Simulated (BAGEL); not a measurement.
**GeH2Cl2O (SMILES [OH][GeH]([Cl])[Cl]) at PBE0/cc-pVDZ (density fitting with qzvpp-jkfit)**

Aim: the energy change on altering one bond length of GeH2Cl2O at PBE0/cc-pVDZ (density fitting with qzvpp-jkfit), from 2 runs. 

The results are computed with BAGEL 1.2.2.

3 further runs of the same task are left out: 3 that didn't finish.

## Step 1: The system as given

GeH2Cl2O: 6 atoms, total charge 0, spin state singlet. SMILES: `[OH][GeH]([Cl])[Cl]`. Geometry: relaxed at PBE0-D4/def2-TZVP. This is one conformer, not always the lowest.

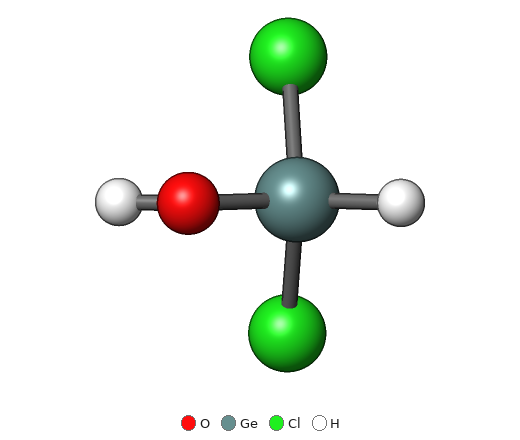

The structure, seen from a chosen angle (oxygen red, germanium teal, chlorine green, hydrogen white).

## Step 2: The energy at PBE0/cc-pVDZ (density fitting with qzvpp-jkfit)

Contents of dft.json:

```json
{ "bagel": [

{
  "title": "molecule",
  "basis": "cc-pvdz.json",
  "df_basis": "qzvpp-jkfit",
  "angstrom": "true",
  "geometry": [
    { "atom": "O", "xyz": [   -0.161000,    1.291000,   -0.614200 ] },
    { "atom": "Ge", "xyz": [   -0.065400,   -0.148800,    0.378900 ] },
    { "atom": "Cl", "xyz": [    1.948500,   -0.862600,    0.421700 ] },
    { "atom": "Cl", "xyz": [   -1.252400,   -1.700600,   -0.487400 ] },
    { "atom": "H", "xyz": [    0.126400,    1.152000,   -1.521000 ] },
    { "atom": "H", "xyz": [   -0.554000,    0.204900,    1.775700 ] }
  ]
},
{
  "title": "ks",
  "xc_func": "pbe0"
},
{
  "title": "print",
  "file": "orbitals.molden",
  "orbitals": "true"
}

]}
```

The basis set cc-pVDZ is read from a file made from the Basis Set Exchange's data (not shown).

On the command line:

```sh
$ BAGEL_NUM_THREADS=1 BAGEL dft.json > dft.out
```

What it wrote:

```text
* using 1 threads per process

  ===============================================================
  ===============================================================

  *** Geometry ***

  { "atom" : "O", "xyz" : [     -0.304246,      2.439636,     -1.160670 ] },
  { "atom" : "Ge", "xyz" : [     -0.123588,     -0.281191,      0.716017 ] },
  { "atom" : "Cl", "xyz" : [      3.682131,     -1.630078,      0.796898 ] },
  { "atom" : "Cl", "xyz" : [     -2.366693,     -3.213668,     -0.921053 ] },
  { "atom" : "H", "xyz" : [      0.238861,      2.176964,     -2.874273 ] },
  { "atom" : "H", "xyz" : [     -1.046908,      0.387205,      3.355587 ] },

  Number of auxiliary basis functions:      635

  Since a DF basis is specified, we compute 2- and 3-index integrals:
    o Being stored without compression. Storage requirement is 0.038 GB

  Number of basis functions:       87
  Number of electrons      :       76

    * METHOD: MOLECULE                             0.36

  *** Kohn-Sham DFT ***

    * Removing 10991 points whose weight is below 1.00e-10
    * Grid points: 78445

  === Nuclear Repulsion ===
   472.3860354439

       - DIIS with orbital gradients will be used.

  === KS iteration (pbe0 / cc-pvdz.json) ===
      0      -3043.83969375          0.11198451           0.84
      1      -2949.78949583          0.22070849           0.46
      2      -3036.08591988          0.09698332           0.45
      3      -3063.25393468          0.08987482           0.47
      4      -3071.81435523          0.04596349           0.46
      5      -3070.85408685          0.05695685           0.49
      6      -3070.98742678          0.05660471           0.50
      7      -3072.46722379          0.03316850           0.55
      8      -3072.72158516          0.02889746           0.47
      9      -3073.24574552          0.00562199           0.44
     10      -3073.27029959          0.00230909           0.42
     11      -3073.27570136          0.00037862           0.44
     12      -3073.27584290          0.00005116           0.45
     13      -3073.27584460          0.00001597           0.40
     14      -3073.27584476          0.00000264           0.40
     15      -3073.27584476          0.00000171           0.41
     16      -3073.27584477          0.00000044           0.39
     17      -3073.27584477          0.00000016           0.39
     18      -3073.27584477          0.00000006           0.38
     19      -3073.27584477          0.00000001           0.41
    * SCF iteration converged.

    * Permanent dipole moment:
           (    0.072871,    -0.311889,     0.043976) a.u.

    * METHOD: KS                                   9.68

    * METHOD: PRINT                                0.01

  ===============================================================
```

It took 11 s on 1 thread of Intel Xeon 6975P-C (Granite Rapids), shared host; peak memory 0.4 GiB.

## Step 3: The distorted shape

Contents of input.json:

```json
{ "bagel": [

{
  "title": "molecule",
  "basis": "cc-pvdz.json",
  "df_basis": "qzvpp-jkfit",
  "angstrom": "true",
  "geometry": [
    { "atom": "O", "xyz": [      -1.167923,       1.647890,      -0.635599 ] },
    { "atom": "Ge", "xyz": [      -1.072323,       0.208090,       0.357501 ] },
    { "atom": "Cl", "xyz": [       1.948500,      -0.862600,       0.421700 ] },
    { "atom": "Cl", "xyz": [      -2.259323,      -1.343710,      -0.508799 ] },
    { "atom": "H", "xyz": [      -0.880523,       1.508890,      -1.542399 ] },
    { "atom": "H", "xyz": [      -1.560923,       0.561790,       1.754301 ] }
  ]
},

{ "title": "ks", "xc_func": "pbe0" },

{ "title": "print", "file": "orbitals.molden", "orbitals": "true" }

]}
```

The basis set cc-pVDZ is read from a file made from the Basis Set Exchange's data (not shown).

On the command line:

```sh
$ BAGEL_NUM_THREADS=1 BAGEL input.json > input.out
```

What it wrote:

```text
* using 1 threads per process

  ===============================================================
  ===============================================================

  *** Geometry ***

  { "atom" : "O", "xyz" : [     -2.207055,      3.114061,     -1.201108 ] },
  { "atom" : "Ge", "xyz" : [     -2.026397,      0.393233,      0.675579 ] },
  { "atom" : "Cl", "xyz" : [      3.682131,     -1.630078,      0.796898 ] },
  { "atom" : "Cl", "xyz" : [     -4.269502,     -2.539244,     -0.961491 ] },
  { "atom" : "H", "xyz" : [     -1.663947,      2.851389,     -2.914712 ] },
  { "atom" : "H", "xyz" : [     -2.949717,      1.061629,      3.315148 ] },

  Number of auxiliary basis functions:      635

  Since a DF basis is specified, we compute 2- and 3-index integrals:
    o Being stored without compression. Storage requirement is 0.038 GB

  Number of basis functions:       87
  Number of electrons      :       76

    * METHOD: MOLECULE                             0.54

  *** Kohn-Sham DFT ***

    * Removing 10035 points whose weight is below 1.00e-10
    * Grid points: 79401

  === Nuclear Repulsion ===
   411.7334746978

       - DIIS with orbital gradients will be used.

  === KS iteration (pbe0 / cc-pvdz.json) ===
      0      -3033.24289380          0.12464490           0.86
      1      -2895.68821055          0.16814424           0.56
      2      -2864.64245241          0.11523899           0.51
      3      -2977.90035560          0.05731454           0.62
      4      -3043.22601900          0.09651668           0.57
      5      -3047.71889253          0.07924500           0.58
      6      -3048.93602455          0.07569901           0.47
      7      -3050.71983865          0.07022018           0.41
      8      -3049.97583220          0.07516234           0.41
      9      -2956.53413603          0.12448326           0.40
     10      -3064.11139819          0.09483744           0.39
     11      -3072.14927714          0.03039224           0.41
     12      -3072.37460061          0.03355535           0.39
     13      -3073.07524376          0.01022989           0.40
     14      -3073.05622653          0.01003824           0.46
     15      -3073.17730126          0.00159019           0.48
     16      -3073.18035659          0.00060354           0.50
     17      -3073.18087415          0.00020156           0.51
     18      -3073.18093421          0.00003868           0.50
     19      -3073.18093696          0.00000688           0.52
     20      -3073.18093702          0.00000176           0.47
     21      -3073.18093703          0.00000107           0.47
     22      -3073.18093703          0.00000029           0.45
     23      -3073.18093703          0.00000017           0.40
     24      -3073.18093703          0.00000005           0.40
     25      -3073.18093703          0.00000003           0.43
     26      -3073.18093703          0.00000001           0.38
    * SCF iteration converged.

    * Permanent dipole moment:
           (    1.802148,    -0.835640,     0.198032) a.u.

    * METHOD: KS                                  13.54

    * METHOD: PRINT                                0.01

  ===============================================================
```

Wall time 16 s (1 thread of Intel Xeon 6975P-C (Granite Rapids), shared host); peak memory 0.41 GiB.

## Step 4: What came out

Level: PBE0/cc-pVDZ (density fitting with qzvpp-jkfit).

```
                                                           quantity           value
                                          first shape: total energy  -3073.27584 Eh
                                         first shape: dipole moment          0.82 D
                                           first shape: HOMO energy        -9.10 eV
                                           first shape: LUMO energy        -0.68 eV
                                         first shape: HOMO–LUMO gap         8.42 eV
                                      distorted shape: total energy  -3073.18094 Eh
                                     distorted shape: dipole moment          5.07 D
                                       distorted shape: HOMO energy        -7.50 eV
                                       distorted shape: LUMO energy        -4.37 eV
                                     distorted shape: HOMO–LUMO gap         3.13 eV
energy change with the Ge2–Cl3 bond stretched from 2.137 to 3.206 Å        2.583 eV
```

**Reading.** With the Ge2–Cl3 bond stretched from 2.137 to 3.206 Å the energy rises by 2.58 eV (60 kcal/mol). The first shape isn't relaxed at this level, so the change isn't measured from a minimum. A restricted reference can't describe the breaking bond well at this length.
